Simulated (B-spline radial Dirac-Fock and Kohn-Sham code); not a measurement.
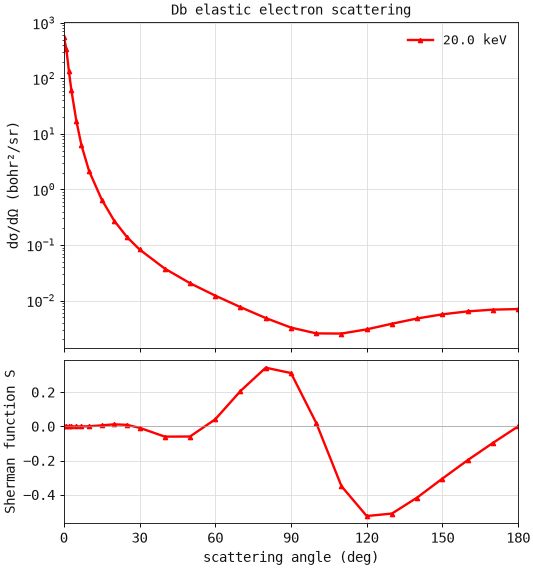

Differential cross section for elastic electron scattering and the Sherman function against angle at 20.0 keV, computed at the marked angles. Species: neutral Db. Computed with a radial B-spline solver: Dirac partial waves in the static Dirac–Fock field with Furness–McCarthy exchange, no polarisation or absorption.

By what factor does the cross section at 20.0 keV drop from 0° to 180°?

From 559 to 0.0070 bohr²/sr, a factor of 80000.

What does this calculation give for the integrated and first transport cross sections at 20.0 keV, and for the share scattered backwards?

2.74 and 0.0870 bohr²; 0.85 % goes into the backward hemisphere.

Where are the minima at 20.0 keV?

Near 110° (0.0025 bohr²/sr), to the spacing of the grid.

How polarised can the scattered electrons become at 20.0 keV?

The Sherman function reaches −0.52 near 120° on this grid. Near a deep minimum it can peak far higher between the marked angles.
